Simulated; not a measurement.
# Run report: PaCl₂, geometry relaxation (part 1 of 2)

The run: geometry relaxation of PaCl₂ (3 atoms in the cell). Method and program: DFT PBE, scalar-relativistic, plane waves, PAW, spin-polarised.

The structure was built on a prototype by a generator; it need not be a known phase. It belongs to a series of runs on one base structure; here: volume × 1.100.

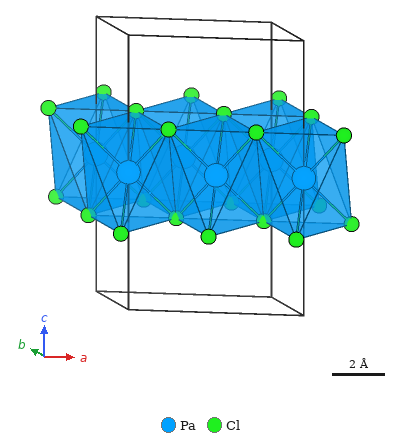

*The input geometry (polyhedral view of the 2 × 1 repeat of the cell, with the vacuum cut short, seen slightly off an axis; polyhedra are completed across the faces of the cell).*

Input
```yaml
crystal:
  lattice:
    - [3.4633267961, 0.0, 0.0]
    - [-1.731663398, 2.9993289871, 0.0]
    - [0.0, 0.0, 12.4512766289]
  atoms:
    - { symbol: Pa, position: [0.0, 0.0, 0.0], spin: 0.05 }
    - { symbol: Cl, position: [0.3333333333, 0.6666666667, 0.1609660278] }
    - { symbol: Cl, position: [0.6666666667, 0.3333333333, 0.8390339722] }
basis:
  ecutwfc: 420
  ecutrho_ratio: 4
kpoints:
  mp_grid: { grid: [12, 12, 4] }
hamiltonian:
  xc: pbe
scf:
  occupations: { method: gaussian, width: 0.05 }
output:
  forces: true
  stress: true
  eigenvalues: true
  populations: true
magnetization:
  spin_polarized: true
relax:
  f_tol: 0.01
  max_steps: 40
  cell: { stress_tol: 0.1, fix: [volume] }
```

Run as:
```bash
dft run input.yaml --threads 2 --pin off --max-ram 3072MiB --backend cpu --events-out ev --progress --plain --runs-dir out
```

Log
```
Warning: where an SCF of this run starts from atoms to list the orders of its open shells, Pa (site 0, from 0) starts with 1.24 μB on its 5f shell, in the place of the 0.05 μB that the deck gives it: an open f shell starts with all that it can hold by Hund's first rule. To start from spheres of the given moment, type scf.initial_density.shell_occupations: []
Pa: projections on atomic orbitals take those of the free atom [Xe 4f14 5d10] 5f2 6s2 6p6 6d1 7s2, of charge +0.00 (hamiltonian.pseudopotentials.projection_atoms); the dataset's partial waves leave at most 6.5e-5 of an orbital's norm unspanned inside its sphere
band count auto-derived: 23 (N_el = 27.0; filled up to band 14; 18 by the electrons, moments and atoms)
Engine: dft, aarch64-unknown-linux-gnu
Pseudopotentials: kind: paw
Pseudopotential: Pa, paw, valence charge 13, recommended cutoff 420 eV (normal), Pa.paw
Pseudopotential: Cl, paw, valence charge 7, recommended cutoff 420 eV (normal), Cl.paw
Functional definition: PBE
  parameter kappa = 0.804
  parameter beta = 0.06672455060314922
  exchange = pbe_x(kappa = kappa, mu = beta*pi^2/3)
  correlation = pbe_c(beta = beta)
Crystal: 3 atoms, lattice volume = 129.340 Å³
Basis set: ecut = 420 eV, 2531 PW (Γ), exchange–correlation on 48×48×180 points (8 copies of the dense FFT grid, shifted against one another)
Bands: 23, of which v1, the nominal top of the filled ones, is band 14 counted from 1 (13 counted from 0)
Symmetry: 12 space group operations
Space group: P-3m1 (ITA 164), of the structure as read, at distance tolerance 5.1e-5 Å
Magnetic group: BNS 164.85 (UNI 1315), of the structure as read, at distance tolerance 5.1e-5 Å
k-points: 69 of 576
Non-local potential: Pa, projectors of the file, l = 0: 3, l = 1: 2, l = 2: 2, l = 3: 3
Non-local potential: Cl, projectors of the file, l = 0: 2, l = 1: 2, l = 2: 2
PAW form: soft (Blöchl's): semilocal exchange-correlation on the pseudo side does not see the compensation charge
PAW one-centre angular grid: Pa, 590 points (default); XC on 64 Gauss nodes
PAW one-centre angular grid: Cl, 110 points (default); XC on 64 Gauss nodes
Initial density: superposition of atomic densities (neutral atoms: chi_scale 0, normalization atom)
Starting moments: Σ|m| = 0.05 μB on 1 of 3 sites
Initial wavefunctions: pseudopotential atomic-orbital guess
Functional: x = pbe(κ = 0.804, μ = 0.2195149727645171), c = pbe(β = 0.06672455060314922)
SCF iter   1: F=—  HF=-15812.203420 eV  |F-HF|=—  |Δ(HF+E_count)|=         —  Δρ=3.25e-2 (↑3.25e-2 ↓2.10e-2)  dr2=2.05e0  dr2_m=6.87e-1  M=0.151 μB ∫|m|=0.210 μB  β_m=0.30  ethr=3.10e-3  ⟨swp⟩=6.9  Hψ=17090  notcnv=0
Mixer restart at iter 1: flushing history
preconditioner: auto → LDOS  [metal: Δε(μ)=0.014 eV  Ē_g=11.268 eV  σ=0.050 eV  W_gap=0.15  n_scr=14 (ndim 8)  ℏωp=16.3 eV  f_vac=0.425  D(μ)=2.66/eV (n_scr^D=6)]
spin=Collinear: LDOS preconditioning applied to the charge; magnetization (m = ρ↑ − ρ↓) channel mixes plain (no charge-response kernel on spin).
SCF iter   2: F=—  HF=-15811.717034 eV  |F-HF|=—  |Δ(HF+E_count)|=   4.86e-1  Δρ=2.32e-2 (↑2.32e-2 ↓1.50e-2)  dr2=4.99e-1  dr2_m=3.73e-1  M=0.096 μB ∫|m|=0.143 μB  β_m=0.50  ethr=3.10e-3  ⟨swp⟩=2.0  Hψ=6081  notcnv=0  defer=329
SCF iter   3: F=—  HF=-15811.568025 eV  |F-HF|=—  |Δ(HF+E_count)|=   1.49e-1  Δρ=6.75e-3 (↑6.75e-3 ↓6.12e-3)  dr2=6.48e-2  dr2_m=3.88e-2  M=0.025 μB ∫|m|=0.047 μB  β_m=0.56  ethr=1.85e-3  ⟨swp⟩=2.5  Hψ=5634  notcnv=0  defer=330
SCF iter   4: F=—  HF=-15811.563740 eV  |F-HF|=—  |Δ(HF+E_count)|=   4.28e-3  Δρ=1.32e-3 (↑1.32e-3 ↓1.24e-3)  dr2=6.44e-3  dr2_m=3.39e-4  M=0.008 μB ∫|m|=0.015 μB  β_m=0.57  ethr=2.40e-4  ⟨swp⟩=2.2  Hψ=5592  notcnv=0  defer=330
SCF iter   5: F=—  HF=-15811.565461 eV  |F-HF|=—  |Δ(HF+E_count)|=   1.72e-3  Δρ=4.88e-4 (↑4.66e-4 ↓4.88e-4)  dr2=6.50e-4  dr2_m=1.48e-5  M=0.004 μB ∫|m|=0.007 μB  β_m=0.67  ethr=2.39e-5  ⟨swp⟩=2.4  Hψ=5343  notcnv=0  defer=330
SCF iter   6: F=—  HF=-15811.566212 eV  |F-HF|=—  |Δ(HF+E_count)|=   7.50e-4  Δρ=1.26e-4 (↑1.26e-4 ↓1.09e-4)  dr2=3.05e-5  dr2_m=2.12e-6  M=0.001 μB ∫|m|=0.003 μB  β_m=0.70  ethr=2.41e-6  ⟨swp⟩=2.1  Hψ=4834  notcnv=0  defer=333
SCF iter   7: F=—  HF=-15811.566290 eV  |F-HF|=—  |Δ(HF+E_count)|=   7.82e-5  Δρ=3.18e-5 (↑2.95e-5 ↓3.18e-5)  dr2=1.26e-6  dr2_m=4.49e-7  M=0.001 μB ∫|m|=0.001 μB  β_m=0.81  ethr=1.13e-7  ⟨swp⟩=2.0  Hψ=5040  notcnv=0  defer=336
SCF iter   8: F=—  HF=-15811.566305 eV  |F-HF|=—  |Δ(HF+E_count)|=   1.58e-5  Δρ=1.27e-5 (↑1.27e-5 ↓1.17e-5)  dr2=2.47e-7  dr2_m=7.83e-8  M=0.000 μB ∫|m|=0.000 μB  β_m=0.91  ethr=4.66e-9  ⟨swp⟩=2.5  Hψ=5179  notcnv=0  defer=337
SCF iter   9: F=—  HF=-15811.566309 eV  |F-HF|=—  |Δ(HF+E_count)|=   3.18e-6  Δρ=2.62e-6 (↑1.87e-6 ↓2.62e-6)  dr2=1.17e-8  dr2_m=2.64e-9  M=0.000 μB ∫|m|=0.000 μB  β_m=0.95  ethr=9.17e-10  ⟨swp⟩=2.5  Hψ=5224  notcnv=0  defer=337
iter 10 did not close the SCF: its close was put off for a magnetic moment that had not settled (scf_convergence_deferred on its scf_iter line)
SCF iter  10: F=-15811.566309 eV  HF=-15811.566309 eV  |F-HF|=3.66e-9  |Δ(HF+E_count)|=   7.69e-8  Δρ=9.62e-7 (↑6.17e-7 ↓9.62e-7)  dr2=4.68e-9  dr2_m=1.33e-10  M=-0.000 μB ∫|m|=0.000 μB  β_m=0.88  ethr=4.34e-11  ⟨swp⟩=9.5  Hψ=16538  notcnv=0
SCF iter  11: F=-15811.566309 eV  HF=-15811.566309 eV  |F-HF|=4.46e-10  |Δ(HF+E_count)|=  7.44e-10  Δρ=3.66e-7 (↑3.66e-7 ↓2.93e-7)  dr2=6.09e-10  dr2_m=1.86e-11  M=-0.000 μB ∫|m|=0.000 μB  ethr=1.73e-11  ⟨swp⟩=2.5  Hψ=9295  notcnv=0
WARN: the starting moments were not kept: the SCF closed with an absolute magnetisation of 6.3e-6 μB, where they sum to 0.05 μB in size (1 site). That is at most 0.1 of that sum. Measured as dr2_m measures the in/out step, that magnetisation stands 5.6e-12 eV from none, at or under the dr2_threshold of 1.0e-7 eV: it is no larger than a step whose dr2_m would equal this threshold. The system may hold no moment; this SCF shows only that its start led to no more than that. To try another start: raise the starting moments (crystal.atoms[].spin, magnetization.per_species, magnetization.initial_magnetization, or on a non-collinear deck that types none of these the spinor_matrix: blocks that start its atoms; where the total moment is fixed, keep their sum and leave initial_magnetization as it is; typed ones take the place of any that the run laid by itself, positive ones on a crystal's lanthanoids without a Hubbard term where scf.initial_density.shell_occupations: [] is typed) or, if the notice of its spin-set hold's release reads "site moments contracting" or "site moments show no strong build", lengthen the hold (scf.mixing.spin_hold: { on: { confirm: 4 } }). Each may lead to a state that holds a moment. A second SCF, from the converged charge density, with the starting moments and any scf.initial_density.shell_occupations laid on it anew, would have followed, and was not run: the deck does not ask for one (magnetization.retry_lost_moments is false, the default). To let it run, set magnetization.retry_lost_moments: true and run the deck again, where that key's refused combinations let it; where memory then withholds it, that run's warning says so.
SCF 1 converged in 11 iterations: F = -15811.566309 eV  dr2 = 6.09e-10
  greatest PAW one-centre occupation: 0.983 electrons in one spin orbital (limit 2), on the Pa atom at site 0 (counted from 0), in its partial waves of l = 0
relax step   1: F+E_penalty+E_count = -15811.56630875 eV  Δ(F+E_penalty+E_count) = +0.000e0 eV  max|allowed force component| = 2.254e-1 eV/Å  Δτ_max = 0.0000 Å  P = -1.092 GPa  Ω = 129.340 Å³  fix = [volume]  reactions: volume -1.092 GPa  (11 SCF iters, dr2 threshold 1.00e-7 eV, accepted)
Basis set: ecut = 420 eV, 2515 PW (Γ), exchange–correlation on 48×48×180 points (8 copies of the dense FFT grid, shifted against one another)
Initial density: handed on by an earlier stage of this run
Starting moments: Σ|m| = 0.05 μB on 1 of 3 sites; this step starts from the density that it was given
Initial wavefunctions: those handed on with the density
iter 1 solved again at ethr=1.37e-4 eV; its pass at ethr=3.10e-3 eV (dr2=3.70e-2 eV) is discarded
SCF iter   1: F=—  HF=-15811.573034 eV  |F-HF|=—  |Δ(HF+E_count)|=         —  Δρ=1.66e-3 (↑1.66e-3 ↓1.66e-3)  dr2=3.81e-2  dr2_m=2.30e-8  M=0.000 μB ∫|m|=0.000 μB  β_m=0.30  ethr=1.37e-4  ⟨swp⟩=2.0  Hψ=20032  notcnv=0
preconditioner: auto → none  [insulator: Δε(μ)=0.121 eV  Ē_g=11.518 eV  σ=0.050 eV  W_gap=0.81  n_scr=8 (ndim 8)  ℏωp=16.3 eV  f_vac=0.453  D(μ)=0.88/eV (n_scr^D=4)  ε∞_Penn≈3.0]
SCF iter   2: F=—  HF=-15811.565767 eV  |F-HF|=—  |Δ(HF+E_count)|=   7.27e-3  Δρ=8.69e-4 (↑8.69e-4 ↓8.67e-4)  dr2=3.95e-3  dr2_m=1.38e-8  M=0.000 μB ∫|m|=0.000 μB  β_m=0.28  ethr=1.37e-4  ⟨swp⟩=2.1  Hψ=5486  notcnv=0
SCF iter   3: F=—  HF=-15811.565088 eV  |F-HF|=—  |Δ(HF+E_count)|=   6.79e-4  Δρ=5.90e-4 (↑5.90e-4 ↓5.89e-4)  dr2=9.28e-4  dr2_m=9.44e-9  M=0.000 μB ∫|m|=0.000 μB  β_m=0.48  ethr=1.46e-5  ⟨swp⟩=2.4  Hψ=5114  notcnv=0
SCF iter   4: F=—  HF=-15811.564986 eV  |F-HF|=—  |Δ(HF+E_count)|=   1.02e-4  Δρ=1.29e-4 (↑1.29e-4 ↓1.29e-4)  dr2=3.19e-5  dr2_m=1.70e-9  M=0.000 μB ∫|m|=0.000 μB  β_m=0.61  ethr=3.44e-6  ⟨swp⟩=2.2  Hψ=5042  notcnv=0
SCF iter   5: F=—  HF=-15811.564996 eV  |F-HF|=—  |Δ(HF+E_count)|=   9.91e-6  Δρ=2.24e-5 (↑2.24e-5 ↓2.24e-5)  dr2=3.39e-6  dr2_m=2.37e-10  M=0.000 μB ∫|m|=0.000 μB  β_m=0.53  ethr=1.18e-7  ⟨swp⟩=2.1  Hψ=4401  notcnv=0
SCF iter   6: F=—  HF=-15811.564995 eV  |F-HF|=—  |Δ(HF+E_count)|=   5.94e-7  Δρ=7.31e-6 (↑7.31e-6 ↓7.27e-6)  dr2=2.58e-7  dr2_m=1.21e-10  M=0.000 μB ∫|m|=0.000 μB  β_m=0.69  ethr=1.25e-8  ⟨swp⟩=2.4  Hψ=4759  notcnv=0
SCF iter   7: F=—  HF=-15811.564996 eV  |F-HF|=—  |Δ(HF+E_count)|=   4.16e-7  Δρ=3.61e-6 (↑3.51e-6 ↓3.61e-6)  dr2=7.48e-8  dr2_m=2.88e-11  M=0.000 μB ∫|m|=0.000 μB  β_m=0.75  ethr=9.56e-10  ⟨swp⟩=2.1  Hψ=4579  notcnv=0
SCF iter   8: F=—  HF=-15811.564996 eV  |F-HF|=—  |Δ(HF+E_count)|=   2.23e-7  Δρ=1.89e-6 (↑1.85e-6 ↓1.89e-6)  dr2=2.20e-8  dr2_m=6.77e-12  M=0.000 μB ∫|m|=0.000 μB  β_m=0.88  ethr=2.77e-10  ⟨swp⟩=2.0  Hψ=5056  notcnv=0
SCF iter   9: F=-15811.564996 eV  HF=-15811.564996 eV  |F-HF|=5.08e-8  |Δ(HF+E_count)|=   1.65e-7  Δρ=2.89e-6 (↑2.88e-6 ↓2.89e-6)  dr2=6.31e-8  dr2_m=9.32e-14  M=0.000 μB ∫|m|=0.000 μB  ethr=8.13e-11  ⟨swp⟩=6.3  Hψ=14130  notcnv=0
the starting moments were not kept: the SCF closed with an absolute magnetisation of 4.2e-7 μB, where they sum to 0.05 μB in size (1 site). That is at most 0.1 of that sum. Measured as dr2_m measures the in/out step, that magnetisation stands 3.3e-14 eV from none, at or under the dr2_threshold of 3.0e-7 eV: it is no larger than a step whose dr2_m would equal this threshold.
SCF 2 converged in 9 iterations: F = -15811.564996 eV  dr2 = 6.31e-8
relax step   2: F+E_penalty+E_count = -15811.56499597 eV  Δ(F+E_penalty+E_count) = +1.313e-3 eV  max|allowed force component| = 3.333e-1 eV/Å  Δτ_max = 0.0796 Å  P = +0.623 GPa  Ω = 129.340 Å³  energy of the carried Pulay correction = +2.639e-18 eV  fix = [volume]  (9 SCF iters, dr2 threshold 3.00e-7 eV, rejected (line search))
iter 1 solved again at ethr=4.48e-5 eV; its pass at ethr=3.10e-3 eV (dr2=1.21e-2 eV) is discarded
SCF iter   1: F=—  HF=-15811.579435 eV  |F-HF|=—  |Δ(HF+E_count)|=         —  Δρ=9.47e-4 (↑9.47e-4 ↓9.47e-4)  dr2=1.25e-2  dr2_m=1.88e-10  M=-0.000 μB ∫|m|=0.000 μB  β_m=0.65  ethr=4.48e-5  ⟨swp⟩=2.0  Hψ=17212  notcnv=0
preconditioner: auto → none  [insulator: Δε(μ)=0.124 eV  Ē_g=11.457 eV  σ=0.050 eV  W_gap=0.77  n_scr=8 (ndim 8)  ℏωp=16.3 eV  f_vac=0.446  D(μ)=0.79/eV (n_scr^D=4)  ε∞_Penn≈3.0]
SCF iter   2: F=—  HF=-15811.583706 eV  |F-HF|=—  |Δ(HF+E_count)|=   4.27e-3  Δρ=1.13e-3 (↑1.13e-3 ↓1.13e-3)  dr2=3.24e-2  dr2_m=5.11e-11  M=-0.000 μB ∫|m|=0.000 μB  β_m=0.27  ethr=4.48e-5  ⟨swp⟩=2.9  Hψ=6856  notcnv=0  recentre
SCF iter   3: F=—  HF=-15811.576984 eV  |F-HF|=—  |Δ(HF+E_count)|=   6.72e-3  Δρ=3.63e-4 (↑3.63e-4 ↓3.63e-4)  dr2=4.19e-4  dr2_m=8.08e-11  M=-0.000 μB ∫|m|=0.000 μB  β_m=0.48  ethr=4.48e-5  ⟨swp⟩=2.0  Hψ=6112  notcnv=0  defer=318
SCF iter   4: F=—  HF=-15811.576945 eV  |F-HF|=—  |Δ(HF+E_count)|=   3.90e-5  Δρ=5.34e-5 (↑5.33e-5 ↓5.34e-5)  dr2=7.97e-6  dr2_m=9.83e-12  M=-0.000 μB ∫|m|=0.000 μB  β_m=0.50  ethr=1.55e-6  ⟨swp⟩=2.9  Hψ=5466  notcnv=0  defer=318
SCF iter   5: F=—  HF=-15811.576947 eV  |F-HF|=—  |Δ(HF+E_count)|=   1.39e-6  Δρ=2.04e-5 (↑2.04e-5 ↓2.04e-5)  dr2=8.02e-7  dr2_m=4.12e-12  M=-0.000 μB ∫|m|=0.000 μB  β_m=0.58  ethr=2.95e-8  ⟨swp⟩=2.0  Hψ=4856  notcnv=0  defer=316
SCF iter   6: F=—  HF=-15811.576947 eV  |F-HF|=—  |Δ(HF+E_count)|=   8.69e-7  Δρ=5.38e-6 (↑5.37e-6 ↓5.38e-6)  dr2=8.08e-8  dr2_m=1.06e-12  M=-0.000 μB ∫|m|=0.000 μB  β_m=0.63  ethr=2.97e-9  ⟨swp⟩=2.5  Hψ=5126  notcnv=0  defer=316
SCF iter   7: F=—  HF=-15811.576948 eV  |F-HF|=—  |Δ(HF+E_count)|=   2.19e-7  Δρ=1.95e-6 (↑1.95e-6 ↓1.95e-6)  dr2=1.97e-8  dr2_m=2.90e-13  M=-0.000 μB ∫|m|=0.000 μB  β_m=0.65  ethr=2.99e-10  ⟨swp⟩=2.1  Hψ=4787  notcnv=0  defer=314
SCF iter   8: F=—  HF=-15811.576948 eV  |F-HF|=—  |Δ(HF+E_count)|=   7.22e-8  Δρ=1.31e-6 (↑1.31e-6 ↓1.31e-6)  dr2=9.98e-9  dr2_m=8.55e-14  M=-0.000 μB ∫|m|=0.000 μB  β_m=0.82  ethr=7.30e-11  ⟨swp⟩=2.0  Hψ=4997  notcnv=0  defer=314
SCF iter   9: F=—  HF=-15811.576948 eV  |F-HF|=—  |Δ(HF+E_count)|=   5.75e-8  Δρ=4.83e-7 (↑4.82e-7 ↓4.83e-7)  dr2=1.50e-9  dr2_m=1.02e-15  M=-0.000 μB ∫|m|=0.000 μB  β_m=0.91  ethr=3.70e-11  ⟨swp⟩=2.1  Hψ=5084  notcnv=0  defer=314
SCF iter  10: F=—  HF=-15811.576948 eV  |F-HF|=—  |Δ(HF+E_count)|=   5.79e-9  Δρ=1.17e-7 (↑1.17e-7 ↓1.17e-7)  dr2=8.60e-11  dr2_m=5.72e-16  M=0.000 μB ∫|m|=0.000 μB  β_m=0.90  ethr=5.54e-12  ⟨swp⟩=2.2  Hψ=5116  notcnv=0  defer=314
SCF iter  11: F=-15811.576948 eV  HF=-15811.576948 eV  |F-HF|=2.18e-11  |Δ(HF+E_count)|=  2.62e-10  Δρ=6.40e-8 (↑6.40e-8 ↓6.35e-8)  dr2=2.35e-11  dr2_m=3.54e-16  M=0.000 μB ∫|m|=0.000 μB  ethr=1.00e-12  ⟨swp⟩=9.1  Hψ=16341  notcnv=0
the starting moments were not kept: the SCF closed with an absolute magnetisation of 3.7e-8 μB, where they sum to 0.05 μB in size (1 site). That is at most 0.1 of that sum. Measured as dr2_m measures the in/out step, that magnetisation stands 3.5e-16 eV from none, at or under the dr2_threshold of 1.2e-10 eV: it is no larger than a step whose dr2_m would equal this threshold.
SCF 3 converged in 11 iterations: F = -15811.576948 eV  dr2 = 2.35e-11
relax step   3: F+E_penalty+E_count = -15811.57694777 eV  Δ(F+E_penalty+E_count) = -1.064e-2 eV  max|allowed force component| = 3.018e-2 eV/Å  Δτ_max = 0.0376 Å  P = -0.330 GPa  Ω = 129.340 Å³  energy of the carried Pulay correction = +2.639e-18 eV  fix = [volume]  reactions: volume -0.330 GPa  (11 SCF iters, accepted)
iter 1 solved again at ethr=4.34e-6 eV; its pass at ethr=3.10e-3 eV (dr2=1.17e-3 eV) is discarded
```

Timing: the PBE fixed-volume relaxation behind this (3 atoms in its input) needed 65 s of wall time on 2 threads of Arm Neoverse V2, with a peak memory of 0.64 GiB. The host was shared with other jobs. The program was a development build.
